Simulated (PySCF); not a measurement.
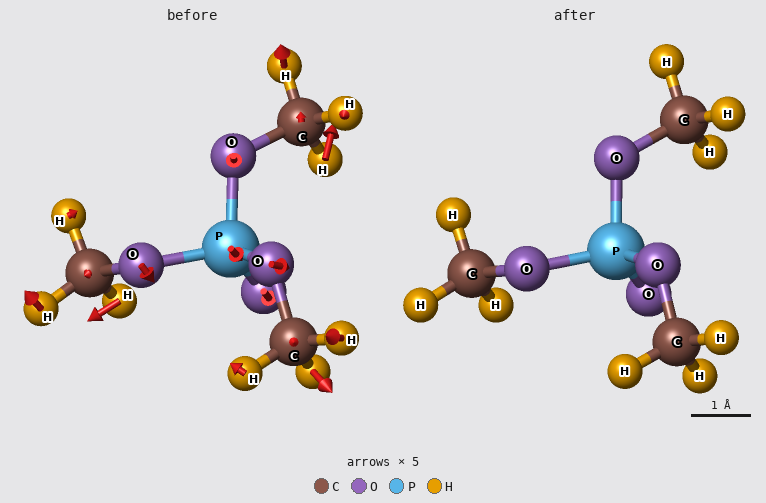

The structure of C3H9O4P before (left) and after (right) a relaxation, at one scale. The red arrows give the displacements, 5 times their true length.

Style: ball-and-stick. Shown at a tilt.

The start comes from GFN2-xTB.

Method: PySCF, PBE0-D3(BJ)/def2-SVP geometry optimisation, gas phase. 

Summarise the run.

Answer. Over 6 geometry steps the energy falls by 0.92 kcal/mol. The atom that moves furthest after the best rigid fit is an H atom (0.14 Å). Largest moves by element: H 0.14 Å, O 0.11 Å, P 0.09 Å, C 0.04 Å. Some distances before and after: O–P 1.466 → 1.479 Å, C–H 1.092 → 1.101 Å, O–P 1.594 → 1.600 Å. The run took 74 s on 1 thread of Arm Neoverse V2, on a shared host.
